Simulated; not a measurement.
# SnTe (Fm-3m) under uniaxial strain along [001]

Aim: how do the optical modes of SnTe (Fm-3m) shift and split under this strain?

Calculated with an electronic-structure code; DFT PBEsol, scalar-relativistic, plane waves, PAW; PAW set soft_1.

The database entry behind the starting cell differs from later determinations by our own check (about 0.3 % short), so it need not match the best structure at ambient conditions.

## 1. The starting structure

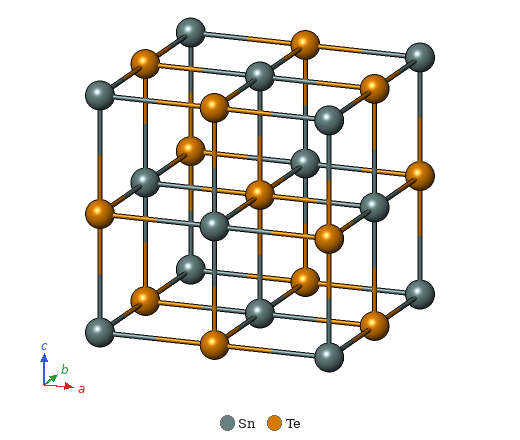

The cell as given, slightly off an axis (tin teal, tellurium orange). This picture shows the conventional cell, with its axes. Some periodic images of atoms are drawn too.

Structure file:

```cif
data_structure
_symmetry_space_group_name_H-M 'Fm-3m'
_symmetry_Int_Tables_number 225
_cell_length_a 6.3017
_cell_length_b 6.3017
_cell_length_c 6.3017
_cell_angle_alpha 90.000
_cell_angle_beta 90.000
_cell_angle_gamma 90.000
_cell_volume 250.25
loop_
_atom_site_label
_atom_site_type_symbol
_atom_site_symmetry_multiplicity
_atom_site_Wyckoff_symbol
_atom_site_fract_x
_atom_site_fract_y
_atom_site_fract_z
_atom_site_occupancy
Sn1 Sn 4 a 0.00000 0.00000 0.00000 1
Te1 Te 4 b 0.50000 0.00000 0.00000 1
```

## 2. Relaxation

The cell and atoms are relaxed, since residual forces and stress would shift the frequencies.

input.yaml reads:

```yaml
crystal:
  lattice:
    - [0.0, 3.15085, 3.15085]
    - [3.15085, 0.0, 3.15085]
    - [3.15085, 3.15085, 0.0]
  atoms:
    - { symbol: Sn, position: [0.0, 0.0, 0.0] }
    - { symbol: Te, position: [0.5, 0.5, 0.5] }
kpoints:
  mp_grid: { grid: [10, 10, 10] }
hamiltonian:
  xc: pbesol
  pseudopotentials: { kind: paw, paw: { folder: soft_1 }, xc_functional: pbe }
scf:
  occupations: { method: gaussian, width: 0.01 }
output:
  forces: true
  stress: true
  eigenvalues: true
relax:
  adjacent_minimum: "off"
  f_tol: 0.005
  max_steps: 80
  cell: { stress_tol: 0.05 }
```

Started as:

```
$ dft run input.yaml --threads 4 --pin off --max-ram 10240MiB --backend cpu --events-out ev --progress --plain --runs-dir out
```

Numbers of over 12 decimals in the logs are rounded to 6 here.

Log:

```text
Engine: dft, x86_64-unknown-linux-gnu
Pseudopotentials: kind: paw
Pseudopotential: Sn, paw, valence charge 14, recommended cutoff 420 eV (normal), soft_1/Sn.paw
Pseudopotential: Te, paw, valence charge 16, recommended cutoff 420 eV (normal), soft_1/Te.paw
Functional definition: PBEsol
  exchange = pbesol_x
  correlation = pbesol_c
Crystal: 2 atoms, lattice volume = 62.562 Å³
Basis set: ecut = 420 eV, 1243 PW (Γ), exchange–correlation on 60×60×60 points (8 copies of the dense FFT grid, shifted against one another)
Bands: 19, of which v1, the nominal top of the filled ones, is band 15 counted from 1 (14 counted from 0)
Symmetry: 48 space group operations
Space group: Fm-3m (ITA 225), of the structure as read, at distance tolerance 4.0e-5 Å
k-points: 47 of 1000
Non-local potential: Sn, projectors of the file, l = 0: 2, l = 1: 2, l = 2: 2, l = 3: 1
Non-local potential: Te, projectors of the file, l = 0: 2, l = 1: 2, l = 2: 2, l = 3: 1
PAW form: soft (Blöchl's): semilocal exchange-correlation on the pseudo side does not see the compensation charge
PAW frozen core: Sn, regenerated for the run's functional, and the local potential with it (the file was generated under x = pbe(κ = 0.804, μ = 0.219515), c = pbe(β = 0.066725))
PAW frozen core: Te, regenerated for the run's functional, and the local potential with it (the file was generated under x = pbe(κ = 0.804, μ = 0.219515), c = pbe(β = 0.066725))
PAW one-centre angular grid: Sn, 590 points (default); XC on 64 Gauss nodes
PAW one-centre angular grid: Te, 590 points (default); XC on 64 Gauss nodes
Initial density: superposition of atomic densities (chi_scale 0.1, normalization cell, long waves kept (reshape's long-wave potential 0.00 eV rms))
Initial wavefunctions: pseudopotential atomic-orbital guess
Functional: x = pbesol(κ = 0.804, μ = 0.123457), c = pbesol(β = 0.046)
SCF iter   1: F=—  HF=-12852.013088 eV  |F-HF|=—  |Δ(HF+E_count)|=         —  Δρ=1.07e-2  dr2=7.16e-2  ethr=3.10e-3  ⟨swp⟩=7.5  Hψ=5144  notcnv=0
preconditioner: auto → none  [insulator: Δε(μ)=0.154 eV  Ē_g=8.670 eV  σ=0.010 eV  W_gap=1.00  n_scr=14 (ndim 8)  ℏωp=14.8 eV  f_vac=0.000  D(μ)=0.00/eV (n_scr^D=0)  ε∞_Penn≈3.9]
SCF iter   2: F=—  HF=-12852.007305 eV  |F-HF|=—  |Δ(HF+E_count)|=   5.78e-3  Δρ=5.36e-3  dr2=1.89e-2  ethr=2.39e-4  ⟨swp⟩=2.0  Hψ=1455  notcnv=0
SCF iter   3: F=—  HF=-12852.007176 eV  |F-HF|=—  |Δ(HF+E_count)|=   1.29e-4  Δρ=4.22e-4  dr2=4.70e-5  ethr=6.29e-5  ⟨swp⟩=3.3  Hψ=1715  notcnv=0
SCF iter   4: F=—  HF=-12852.007189 eV  |F-HF|=—  |Δ(HF+E_count)|=   1.28e-5  Δρ=1.32e-4  dr2=9.82e-6  ethr=1.57e-7  ⟨swp⟩=2.2  Hψ=1756  notcnv=0
SCF iter   5: F=—  HF=-12852.007182 eV  |F-HF|=—  |Δ(HF+E_count)|=   7.06e-6  Δρ=2.44e-5  dr2=1.09e-7  ethr=3.27e-8  ⟨swp⟩=2.0  Hψ=1598  notcnv=0
SCF iter   6: F=-12852.007182 eV  HF=-12852.007182 eV  |F-HF|=7.07e-9  |Δ(HF+E_count)|=   3.30e-7  Δρ=6.22e-6  dr2=1.57e-8  ethr=3.33e-10  ⟨swp⟩=6.6  Hψ=4373  notcnv=0
SCF 1 converged in 6 iterations: F = -12852.007182 eV  dr2 = 1.57e-8
  greatest PAW one-centre occupation: 0.998 electrons in one spin orbital (limit 2), on the Te atom at site 1 (counted from 0), in its partial waves of l = 2
relax step   1: F+E_penalty+E_count = -12852.00718223 eV  Δ(F+E_penalty+E_count) = +0.000e0 eV  max|allowed force component| = 2.229e-29 eV/Å  Δτ_max = 0.0000 Å  P = -0.300 GPa  Ω = 62.562 Å³  (6 SCF iters, dr2 threshold 1.00e-7 eV, accepted)
Crystal: 2 atoms, lattice volume = 62.017 Å³
Initial density: handed on by an earlier stage of this run
Initial wavefunctions: those handed on with the density
iter 1 solved again at ethr=4.41e-7 eV; its pass at ethr=3.10e-3 eV (dr2=1.32e-4 eV) is discarded
SCF iter   1: F=—  HF=-12852.007592 eV  |F-HF|=—  |Δ(HF+E_count)|=         —  Δρ=2.32e-4  dr2=7.06e-5  ethr=4.41e-7  ⟨swp⟩=3.0  Hψ=6246  notcnv=0
preconditioner: auto → none  [insulator: Δε(μ)=0.168 eV  Ē_g=8.686 eV  σ=0.010 eV  W_gap=1.00  n_scr=14 (ndim 8)  ℏωp=14.9 eV  f_vac=0.004  D(μ)=0.00/eV (n_scr^D=0)  ε∞_Penn≈3.9]
SCF iter   2: F=—  HF=-12852.007578 eV  |F-HF|=—  |Δ(HF+E_count)|=   1.43e-5  Δρ=1.11e-4  dr2=1.45e-5  ethr=2.35e-7  ⟨swp⟩=1.3  Hψ=905  notcnv=0
iter 3 did not close the SCF: its close was put off for the readings that it lacked (scf_convergence_deferred on its scf_iter line)
SCF iter   3: F=-12852.007575 eV  HF=-12852.007575 eV  |F-HF|=3.35e-8  |Δ(HF+E_count)|=   2.48e-6  Δρ=9.39e-6  dr2=2.47e-8  ethr=4.84e-8  ⟨swp⟩=2.0  Hψ=1081  notcnv=0
iter 4 did not close the SCF: its close was put off for the readings that it lacked (scf_convergence_deferred on its scf_iter line)
SCF iter   4: F=-12852.007575 eV  HF=-12852.007575 eV  |F-HF|=2.40e-9  |Δ(HF+E_count)|=   3.14e-8  Δρ=2.64e-6  dr2=2.13e-9  ethr=8.22e-11  ⟨swp⟩=2.5  Hψ=1602  notcnv=0
iter 5 did not close the SCF: its close was put off for the readings that it lacked (scf_convergence_deferred on its scf_iter line)
SCF iter   5: F=-12852.007575 eV  HF=-12852.007575 eV  |F-HF|=2.93e-10  |Δ(HF+E_count)|=   3.13e-9  Δρ=5.00e-7  dr2=2.68e-10  ethr=7.10e-12  ⟨swp⟩=2.0  Hψ=1363  notcnv=0
SCF iter   6: F=-12852.007575 eV  HF=-12852.007575 eV  |F-HF|=5.46e-12  |Δ(HF+E_count)|=  1.27e-10  Δρ=7.96e-8  dr2=6.33e-12  ethr=1.00e-12  ⟨swp⟩=1.4  Hψ=2472  notcnv=0
SCF 2 converged in 6 iterations: F = -12852.007575 eV  dr2 = 6.33e-12
relax step   2: F+E_penalty+E_count = -12852.00757536 eV  Δ(F+E_penalty+E_count) = -3.931e-4 eV  max|allowed force component| = 2.419e-29 eV/Å  Δτ_max = 0.0000 Å  P = +0.111 GPa  Ω = 62.017 Å³  energy of the carried Pulay correction = +6.522e-5 eV  (6 SCF iters, dr2 threshold 2.00e-7 eV, accepted)
Crystal: 2 atoms, lattice volume = 62.163 Å³
iter 1 solved again at ethr=3.05e-8 eV; its pass at ethr=3.10e-3 eV (dr2=9.15e-6 eV) is discarded
SCF iter   1: F=—  HF=-12852.007609 eV  |F-HF|=—  |Δ(HF+E_count)|=         —  Δρ=6.31e-5  dr2=5.24e-6  ethr=3.05e-8  ⟨swp⟩=3.0  Hψ=6078  notcnv=0
preconditioner: auto → none  [insulator: Δε(μ)=0.160 eV  Ē_g=8.676 eV  σ=0.010 eV  W_gap=1.00  n_scr=14 (ndim 8)  ℏωp=14.9 eV  f_vac=0.005  D(μ)=0.00/eV (n_scr^D=0)  ε∞_Penn≈3.9]
SCF iter   2: F=—  HF=-12852.007608 eV  |F-HF|=—  |Δ(HF+E_count)|=   9.72e-7  Δρ=3.02e-5  dr2=1.07e-6  ethr=1.75e-8  ⟨swp⟩=1.3  Hψ=906  notcnv=0
iter 3 did not close the SCF: its close was put off for the readings that it lacked (scf_convergence_deferred on its scf_iter line)
SCF iter   3: F=-12852.007608 eV  HF=-12852.007608 eV  |F-HF|=2.64e-9  |Δ(HF+E_count)|=   1.79e-7  Δρ=2.59e-6  dr2=1.82e-9  ethr=3.57e-9  ⟨swp⟩=2.0  Hψ=1089  notcnv=0
iter 4 did not close the SCF: its close was put off for the readings that it lacked (scf_convergence_deferred on its scf_iter line)
SCF iter   4: F=-12852.007608 eV  HF=-12852.007608 eV  |F-HF|=1.86e-10  |Δ(HF+E_count)|=   2.56e-9  Δρ=7.06e-7  dr2=1.48e-10  ethr=6.07e-12  ⟨swp⟩=2.9  Hψ=1700  notcnv=0
iter 5 did not close the SCF: its close was put off for the readings that it lacked (scf_convergence_deferred on its scf_iter line)
SCF iter   5: F=-12852.007608 eV  HF=-12852.007608 eV  |F-HF|=1.64e-11  |Δ(HF+E_count)|=  2.31e-10  Δρ=1.20e-7  dr2=1.77e-11  ethr=1.00e-12  ⟨swp⟩=2.0  Hψ=1365  notcnv=0
SCF iter   6: F=-12852.007608 eV  HF=-12852.007608 eV  |F-HF|=0.00e0  |Δ(HF+E_count)|=  5.46e-12  Δρ=2.14e-8  dr2=2.38e-13  ethr=1.00e-12  ⟨swp⟩=1.7  Hψ=2129  notcnv=0
SCF 3 converged in 6 iterations: F = -12852.007608 eV  dr2 = 2.38e-13
relax step   3: F+E_penalty+E_count = -12852.00760785 eV  Δ(F+E_penalty+E_count) = -3.249e-5 eV  max|allowed force component| = 1.200e-29 eV/Å  Δτ_max = 0.0000 Å  P = -0.001 GPa  Ω = 62.163 Å³  energy of the carried Pulay correction = +4.762e-5 eV  (6 SCF iters, dr2 threshold 3.08e-8 eV, accepted)
Initial wavefunctions: pseudopotential atomic-orbital guess (no wavefunctions were taken with the density)
iter 1 solved again at ethr=1.50e-7 eV; its pass at ethr=3.10e-3 eV (dr2=4.50e-5 eV) is discarded
SCF iter   1: F=—  HF=-12852.007555 eV  |F-HF|=—  |Δ(HF+E_count)|=         —  Δρ=5.23e-6  dr2=3.12e-9  ethr=1.50e-7  ⟨swp⟩=3.0  Hψ=7814  notcnv=0
eigensolver tolerance schedule: the retry pair's looser diagonalisation over-reported the residual by 14409.66 of it (diagonalisation noise at 2.30 of the residual, at the tolerance the schedule requests for it); recorded, not acted on — ethr = c·dr2/N_el stays at c = 1.0e-1
SCF iter   2: F=—  HF=-12852.007557 eV  |F-HF|=—  |Δ(HF+E_count)|=   2.46e-6  Δρ=2.50e-6  dr2=7.00e-10  ethr=1.04e-11  ⟨swp⟩=3.2  Hψ=2078  notcnv=0
SCF iter   3: F=—  HF=-12852.007557 eV  |F-HF|=—  |Δ(HF+E_count)|=  7.48e-10  Δρ=3.68e-7  dr2=5.24e-11  ethr=2.33e-12  ⟨swp⟩=2.0  Hψ=1598  notcnv=0
iter 4 did not close the SCF: its close was put off for the readings that it lacked (scf_convergence_deferred on its scf_iter line)
SCF iter   4: F=-12852.007557 eV  HF=-12852.007557 eV  |F-HF|=1.82e-12  |Δ(HF+E_count)|=  1.46e-11  Δρ=1.31e-7  dr2=3.90e-12  ethr=1.00e-12  ⟨swp⟩=2.0  Hψ=1276  notcnv=0
iter 5 did not close the SCF: its close was put off for the readings that it lacked (scf_convergence_deferred on its scf_iter line)
SCF iter   5: F=-12852.007557 eV  HF=-12852.007557 eV  |F-HF|=5.46e-12  |Δ(HF+E_count)|=  1.82e-12  Δρ=4.34e-8  dr2=8.86e-13  ethr=1.00e-12  ⟨swp⟩=1.0  Hψ=893  notcnv=0
iter 6 did not close the SCF: its close was put off for the readings that it lacked (scf_convergence_deferred on its scf_iter line)
SCF iter   6: F=-12852.007557 eV  HF=-12852.007557 eV  |F-HF|=7.28e-12  |Δ(HF+E_count)|=  9.09e-12  Δρ=7.79e-9  dr2=2.44e-14  ethr=1.00e-12  ⟨swp⟩=1.0  Hψ=893  notcnv=0
iter 7 did not close the SCF: its close was put off for the readings that it lacked (scf_convergence_deferred on its scf_iter line)
SCF iter   7: F=-12852.007557 eV  HF=-12852.007557 eV  |F-HF|=1.82e-12  |Δ(HF+E_count)|=  5.46e-12  Δρ=1.15e-9  dr2=3.65e-16  ethr=1.00e-12  ⟨swp⟩=1.0  Hψ=893  notcnv=0
SCF iter   8: F=-12852.007557 eV  HF=-12852.007557 eV  |F-HF|=0.00e0  |Δ(HF+E_count)|=  1.82e-12  Δρ=2.34e-10  dr2=6.11e-17  ethr=1.00e-12  ⟨swp⟩=3.1  Hψ=2664  notcnv=0
SCF 4 converged in 8 iterations: F = -12852.007557 eV  dr2 = 6.11e-17
relax step   4: F+E_penalty+E_count = -12852.00755732 eV  Δ(F+E_penalty+E_count) = +5.052e-5 eV  max|allowed force component| = 5.522e-30 eV/Å  Δτ_max = 0.0000 Å  P = -0.001 GPa  Ω = 62.163 Å³  stress off target by 1.30e-3 GPa  SCF on the basis re-selected at this cell (its energy is not comparable with the rows above)  (8 SCF iters)
basis re-selected at this cell: Δ(F+E_penalty+E_count) = +5.052e-5 eV, ΔP = -0.000 GPa vs the last step (what re-selecting the basis moved, of the pressure what is left beyond the Pulay correction that the steps carried, after the strain that the cell walked since its last selection, with what the two solves' SCF thresholds leave and, on support functions, any second-order correction that the steps lacked; it is no m [...]
SCF converged after 8 iterations
Free energy (F): -12852.007557 eV
Harris-Foulkes:  -12852.007557 eV  (|F-HF|=0.00e0)
Internal energy: -12852.007557 eV  (E = F + TS)
E sigma→0 (E₀):  -12852.007557 eV
Fermi energy:    9.672372 eV
--- Per-component energies (eV) ---
  E_band       = -353.589893
  E_kinetic    = 339.401816
  E_local      = -2674.129836  (includes V_loc(G=0)·N_el)
  E_nonlocal   = 215.543725
  E_hartree    = 1333.079096
  E_xc         = -246.436853
  E_vxc        = -182.423334  (∫ρ·V_xc dr)
  E_paw        = -8888.383291  (= ΣΔE_a)
  E_vpaw       = -718.140834  (= ΣTr[D̂ρ^β])
  E_aug_tail   = 0.000378  (compensation charges beyond the density's cutoff)
  E_ewald      = -2931.742244
  E_core_change = 0.659651  (= ΣΔE_core)
  E_smearing   = -0.000000  (= −TS)
  E_closure    = 0.000000  (closes the sum)
  Σ components = -12852.007557   (vs F -12852.007557, Δ=0.00e0)
--- Forces (eV/Å), atoms counted from 1 ---
  atom   1  Sn    -0.00000000     0.00000000    -0.00000000
  atom   2  Te     0.00000000     0.00000000     0.00000000
  max |Σ_I F_I| component: 9.99e-30 eV/Å
--- Stress (GPa, compression-positive) ---
       -0.001298      -0.000000      -0.000000
       -0.000000      -0.001298      -0.000000
       -0.000000      -0.000000      -0.001298
  P = ⅓ Tr σ = -0.0013 GPa (-0.013 kbar)
--- Band table (eV; the first three rows and the last of 47) ---
  k-point 0: bands = [... 11 lower, 4.9523, 7.4974, 7.4974, 7.4974, 12.9945, 12.9945, 12.9945, 14.3748]
  k-point 1: bands = [... 11 lower, 4.4604, 7.5114, 7.5114, 7.8496, 12.5207, 12.5207, 12.5347, 14.2913]
  k-point 2: bands = [... 11 lower, 3.4700, 7.5608, 7.5608, 8.4341, 11.6387, 11.6387, 11.6794, 14.4363]
  k-point 46: bands = [... 11 lower, 2.3049, 4.5057, 5.0520, 8.3100, 11.0670, 13.4955, 14.8875, 15.2777]
--- Relaxed structure (3 steps of the walk, 3 accepted, 1 SCFs on fresh bases) ---
  F+E_penalty+E_count = -12852.00755732 eV   max|allowed force component| = 5.522e-30 eV/Å   (the final SCF, on the basis selected at the relaxed cell)
  cell:  # Å, volume = 62.1630 Å³
    - [0, 3.144131, 3.144131]
    - [3.144131, 0, 3.144131]
    - [3.144131, 3.144131, 0]
  atoms:
    - { symbol: Sn, position: [0, 0, 0] }
    - { symbol: Te, position: [0.5, 0.5, 0.5] }
```

Run time: 11 s. Hardware: 4 threads of AMD EPYC (Zen 3), shared host; peak memory 0.41 GiB.

The steps of the relaxation:

```csv
step,energy less that of the first step (eV),largest force component (eV/Å),pressure (GPa),volume (Å³)
1,0.0000,0.0000,-0.30,62.56
2,-0.0004,0.0000,0.11,62.02
3,-0.0004,0.0000,0.00,62.16
4*,-0.0004,0.0000,0.00,62.16
```

Relaxation steps marked * repeat the geometry before them on a plane-wave basis chosen anew for their cell, so energy and pressure can jump there.

Forces are held to the 48 operations that the run works with; a distortion that breaks them can't arise in this run.

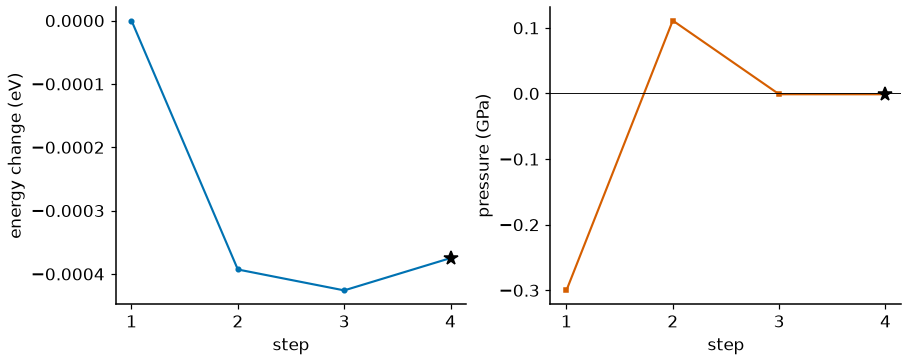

Energy and pressure along the relaxation. Stars mark steps on a basis chosen anew.

| conventional cell, symmetrised | before | after | change |
| --- | --- | --- | --- |
| a (Å) | 6.302 | 6.288 | -0.2 % |
| b (Å) | 6.302 | 6.288 | -0.2 % |
| c (Å) | 6.302 | 6.288 | -0.2 % |
| volume (Å³/atom) | 31.28 | 31.08 | -0.6 % |

The relaxed structure:

```xyz
2
Lattice="0.0000 3.1441 3.1441 3.1441 0.0000 3.1441 3.1441 3.1441 0.0000" Properties=species:S:1:pos:R:3 pbc="T T T"
Sn    0.0000    0.0000    0.0000
Te    3.1441    3.1441    3.1441
```

This step gave:

| Quantity | Value |
| --- | --- |
| pressure | -0.001298 GPa |
| gap on the k-mesh | 0.1604 eV |
| volume per atom | 31.08 Å³ |

In this step the volume went from 31.28 to 31.08 Å³/atom.

## 3. Tight relaxation

Phonons need small forces and stress, so the relaxation is finished with tight tolerances on 12×12×12 k points.

input.yaml, the sections that differ from step 2:

```yaml
crystal:
  lattice:
    - [0.0, 3.1441310506, 3.1441310506]
    - [3.1441310506, 0.0, 3.1441310506]
    - [3.1441310506, 3.1441310506, 0.0]
  atoms:
    - { symbol: Sn, position: [0.0, 0.0, 0.0] }
    - { symbol: Te, position: [0.5, 0.5, 0.5] }
kpoints:
  mp_grid: { grid: [12, 12, 12] }
relax:
  adjacent_minimum: "off"
  f_tol: 0.001
  max_steps: 60
  cell: { stress_tol: 0.01 }
# hamiltonian, scf, output: as in step 2
```

Log:

```text
[...]
Crystal: 2 atoms, lattice volume = 62.163 Å³
Basis set: ecut = 420 eV, 1243 PW (Γ), exchange–correlation on 60×60×60 points (8 copies of the dense FFT grid, shifted against one another)
Bands: 19, of which v1, the nominal top of the filled ones, is band 15 counted from 1 (14 counted from 0)
Symmetry: 48 space group operations
[...]
k-points: 72 of 1728
[...]
k-point 71: bands = [... 11 lower, 2.2395, 4.7645, 4.7645, 8.8331, 10.4732, 14.2282, 14.2282, 15.7201]
--- Relaxed structure (1 steps of the walk, 1 accepted, 1 SCFs on fresh bases) ---
[...]
cell:  # Å, volume = 62.1630 Å³
    - [0.0, 3.1441310506, 3.1441310506]
    - [3.1441310506, 0.0, 3.1441310506]
    - [3.1441310506, 3.1441310506, 0.0]
  atoms:
    - { symbol: Sn, position: [0.0, 0.0, 0.0] }
    - { symbol: Te, position: [0.5, 0.5, 0.5] }
[key lines of the parts left out:]
SCF converged after 9 iterations
Free energy (F): -12852.007747 eV
Fermi energy:    9.673011 eV
P = ⅓ Tr σ = 0.0063 GPa (0.063 kbar)
```

It took 7.7 s on 4 threads; peak memory 0.43 GiB; 21 s of CPU time.

Little changed from the start: no atom moved by 0.005 Å and no cell edge by 0.1 %.

Numbers from this step:

```yaml
pressure: 0.006331 GPa
gap_on_the_k_mesh: 0.1605 eV
```

The forces vanish by symmetry and the pressure is 0.006 GPa, within the tolerances set. The cell now holds 31.08 Å³/atom.

(Part 1 of 2 ends here.)

[Logs are printed without paths, hosts, clocks, repeated set-up lines and the standing remarks that a program may print on its own settings, such as how far it seeks lower states.]

[Hosts, paths, dates, database ids (printed as entryN), source tags and the programs' standing remarks are cut or masked in the printed files.]
